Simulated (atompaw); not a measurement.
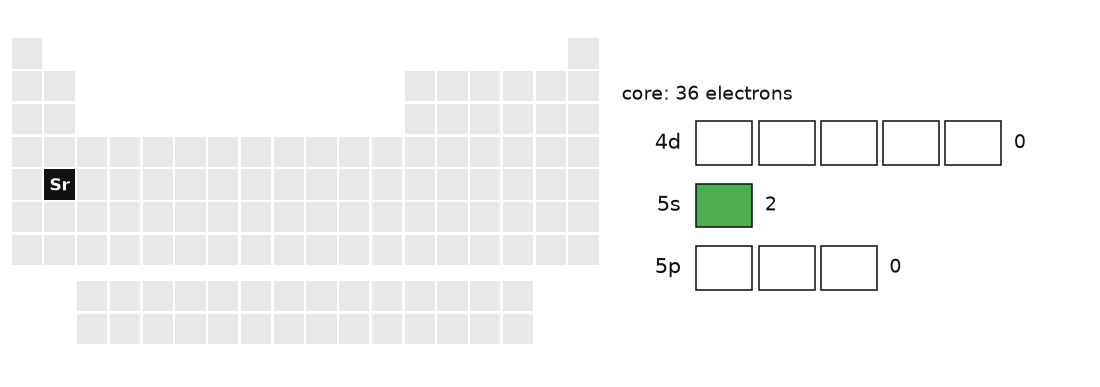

**Figure 1.** Left, the place of strontium in the periodic table; right, the valence shells of the reference configuration: a box for each of the 2l + 1 orbitals, shaded by the share of the shell that is filled, with the electron count at the right.

# Sr: pseudopotential generation

Strontium (Sr, Z = 38), core [Kr], reference valence 4d0 5s2 5p0, valence charge 2. Computed at this level: PAW (atompaw) potential, PBEsol, scalar-relativistic, made with atompaw 4.2.0.5.

### Input file
```
Sr 38
GGA-PBESOL scalarrelativistic loggrid 1500 logderivrange -2 5 176
5 5 4 0 0 0
5 1 0
4 2 0
0 0 0
c
c
c
c
v
c
c
c
v
c
v
2
3.00 2.20 2.70 2.84
y
4.1
n
y
1.1
n
y
0.4
n
custom polynom vanderbiltortho sinc
3 -0.5 vpsmatchnc
3.00
3.00
3.00
3.00
3.00
3.00
```

The lines that ask for output files, and the closing END, are left off the end of the input.

Hardware: 1 CPU thread, shared host.

Launched with:
```bash
atompaw < Sr.input > Sr.log
```

### Log
```
 Completed calculations for Sr (AE)

 Exchange-correlation type: GGA, Perdew-Burke-Ernzerhof modified (PBEsol)

 Radial integration grid is logarithmic
 r0 =   2.2442991E-04 h =   8.5283366E-03   n =      1500 rmax =   8.0000000E+01

 Scalar relativistic calculation

 AEatom converged in  34 iterations
   nz     =  38.00
   delta  =       1.894163760834E-15

 All Electron Orbital energies:
  n  l      occupancy      energy
  1  0      2.0000000E+00 -1.1705637E+03
  2  0      2.0000000E+00 -1.5850980E+02
  3  0      2.0000000E+00 -2.4496436E+01
  4  0      2.0000000E+00 -3.0042181E+00
  5  0      2.0000000E+00 -2.5990768E-01
  2  1      6.0000000E+00 -1.4087736E+02
  3  1      6.0000000E+00 -1.8808102E+01
  4  1      6.0000000E+00 -1.6762721E+00
  5  1      0.0000000E+00 -9.3215238E-02
  3  2      1.0000000E+01 -9.4089527E+00
  4  2      0.0000000E+00 -9.4624962E-02

 Total energy
   Total                    :    -6355.14979376242263

 ---
 Completed calculations for Sr (SC)

 Exchange-correlation type: GGA, Perdew-Burke-Ernzerhof modified (PBEsol)

 Radial integration grid is logarithmic
 r0 =   2.2442991E-04 h =   8.5283366E-03   n =      1500 rmax =   8.0000000E+01

 Scalar relativistic calculation

 SCatom converged in   4 iterations
   nz     =  38.00
   delta  =       3.360037492999E-17

 Valence Electron Orbital energies:
  n  l      occupancy      energy
   5  0      2.0000000E+00 -2.5990768E-01
   5  1      0.0000000E+00 -9.3215238E-02
   4  2      0.0000000E+00 -9.4624962E-02

 Total energy
   Total                    :    -6355.14979376447081
   Valence                  :     -206.46610738232852

 PAW parameters:
       lmax =            2
         rc =    2.9997982665051386
        irc =         1115
   rc_shape =    2.2066996720259850
    rc_vloc =    2.7079636743545499
    rc_core =    2.8501484893683076
   Vloc: VPS match (norm-conservation) with l= 3;e=  -5.0000E-01
   Projector type: polynomial pseudization + Vanderbilt ortho.
   Sinc^2 compensation charge shape zeroed at   2.2067E+00

 Number of basis functions     6
 No.   n  nodes  l      Energy         Cp coeff         Occ
  1    5    4    0   -0.2599077E+00  0.1061559E+02  0.2000000E+01
  2  999    5    0    0.4100000E+01  0.2403176E-01  0.0000000E+00
  3    5    3    1   -0.9321524E-01  0.1027058E+03  0.0000000E+00
  4  999    4    1    0.1100000E+01  0.2406995E+01  0.0000000E+00
  5    4    1    2   -0.9462496E-01 -0.1267587E+02  0.0000000E+00
  6  999    2    2    0.4000000E+00 -0.1162600E+00  0.0000000E+00

 Eigenvalues of overlap operator (in the basis of projectors):
    1        7.17173625E-03
    2        9.90421745E-02
    3        4.76508192E+00
    4        9.70784143E+01
    5        2.07250915E+03
    6        2.22048555E+03

 Orbital leakage outside PAW augmentation regions
   orb  is_core?  %out_of_sphere
   1 0    T           0.00
   2 0    T           0.00
   3 0    T           0.00
   4 0    T           0.50
   5 0    F          81.46
   2 1    T           0.00
   3 1    T           0.00
   4 1    T           2.40
   5 1    F          94.33
   3 2    T           0.00
   4 2    F          52.10

 Summary of PAW energies
   Total valence energy     :   -206.46610732186136
   Smooth energy            :      3.56777655813169
   One center               :   -210.03388387999306
   Smooth kinetic           :      0.47145529380962
   Vloc energy              :     -0.06774762931830
   Smooth exch-corr         :     -1.95922791892812
   One-center xc            :   -203.99056524167634
```

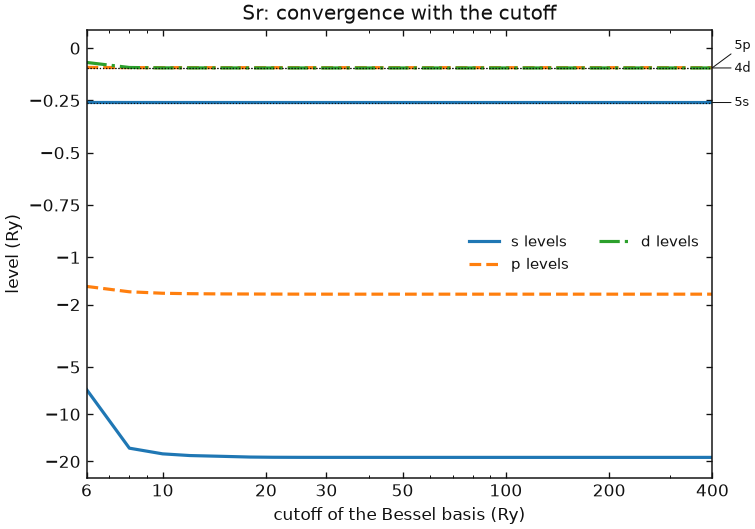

**Figure 2.** The pseudo-atom Hamiltonian at the reference potential is diagonalised in spherical Bessel functions (20 bohr box) up to the cutoff. Curves: the lowest levels of each channel that holds a bound state. Dotted lines: the all-electron valence levels.

- Ghost states: below the valence levels: s at -256.3 eV, p at -23.4 eV. A ghost is a state of the pseudo-atom that lies below a valence level of its channel, or is bound in a channel without one, and matches no all-electron valence level; bound levels above the valence ones can be real empty states. The p ghost lies close to the 4p core level of the all-electron atom (-1.68 Ry), so the potential binds a state that should have stayed in the core. In Ry: s -18.84, p -1.72.
- Onset of the ghost: the lowest s curve lies clearly below the lowest valence level of its channel already at the lowest cutoff, 6 Ry, and ends at -18.84 Ry.
- All-electron valence levels: 5s: -0.26 Ry; 5p: -0.09 Ry; 4d: -0.09 Ry.

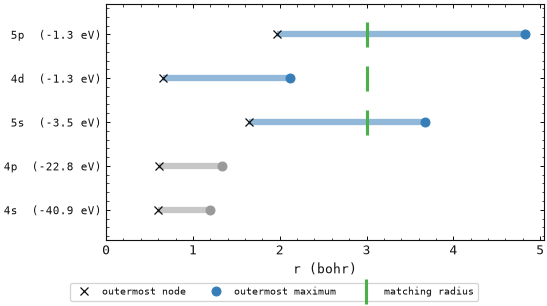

**Figure 3.** Outer shells of the all-electron reference atom: each bar runs from the outermost node (or the nucleus) to the outermost maximum of u(r); the tick is the radius chosen for the pseudo-wave. Shells without a tick have no pseudo-wave of their own. Levels, nodes and maxima are from ld1.x, scalar-relativistic.

- Radii against the shells: 5s: 3.00 bohr, between node and maximum; 4d: 3.00 bohr, outside the maximum; 5p: 3.00 bohr, between node and maximum.

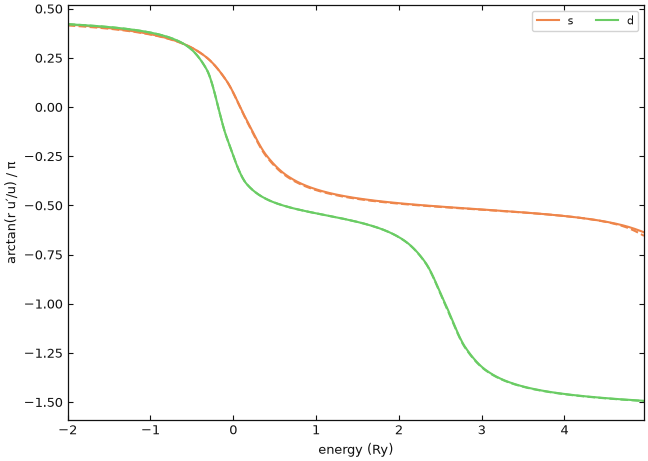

**Figure 4.** Unwrapped phase arctan(r u′/u) in units of π against energy, all-electron (solid) and pseudo (dashed); the pseudo phase is matched to the all-electron one at the reference energy. Here u = r R(r). Not drawn: p: not judged, the stored energies step over a narrow level.

- Range over which the phases agree within 0.05 rad: s: up to about 4.9 Ry; d: over the whole range drawn.
- Poles, where the radial function vanishes at the test radius: s: all-electron at 2.3 Ry, pseudo at 2.3 Ry; d: all-electron at 0.6 Ry, pseudo at 0.6 Ry. The potential isn't sound: its ghost test gives ghost states below the valence levels: s at -256.3 eV, p at -23.4 eV.

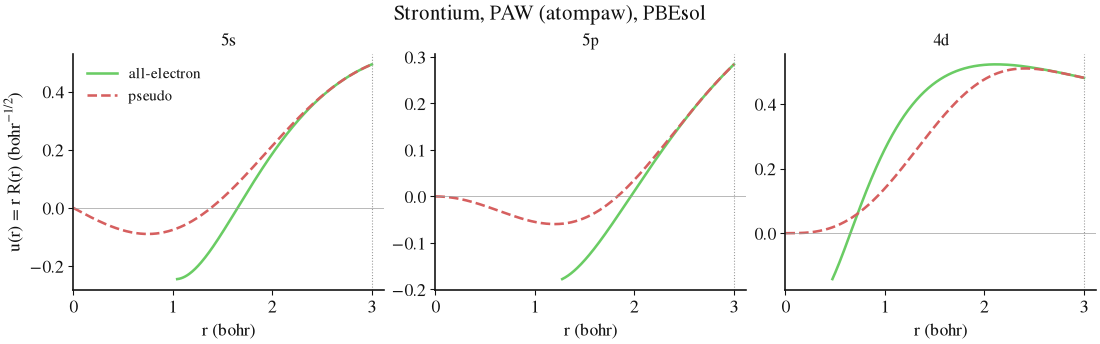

**Figure 5.** Pseudo-waves (dashed) against the all-electron radial functions (solid). Dotted lines mark the matching radii. The innermost oscillations of some all-electron curves aren't drawn. Pseudo-waves: 5s has a node at about 1.4 bohr; 5p has a node at about 1.8 bohr; 4d has no node. The node in 5s and 5p is a flaw: the lowest valence state of a channel should be nodeless.

### Results in brief

- outcome: generated, with a ghost state
- cutoffs needed: 6 Ry or less and 6 Ry or less (the cutoffs, on a coarse ladder, from which the occupation-weighted sum of valence levels, in a spherical-Bessel basis at the reference potential, stays within 10 and 1 mRy of its value at 400 Ry); ghost states and empty shells don't enter this sum
- ghost test: ghost states below the valence levels: s at -256.3 eV, p at -23.4 eV (spherical-Bessel basis up to 400 Ry, 20 bohr box)
- lowest eigenvalue of the overlap operator S in a Bessel basis (separate test): 0.031 (s channel)
- overlap eigenvalues printed by atompaw (projector basis): 0.00717, 0.099, 4.77, 97.1, 2.07e+03, 2.22e+03
- share of each valence orbital outside the PAW sphere: 5s 81 %, 5p 94 %, 4d 52 %
- range over which the phases arctan(r u′/u) at the test radius agree within 0.05 rad (a looser test near the poles than one of phase shifts): s: up to about 4.9 Ry; d: over the whole range computed; p: not judged, the stored energies step over a narrow level
- valence energy, all-electron and PAW: −206.4661 and −206.4661 Ry
- wall time: 7.3 s

### Remarks

The potential has a bound ghost state, so it can't be used as it stands. The overlap operator is close to singular, which makes the set fragile in plane-wave runs.
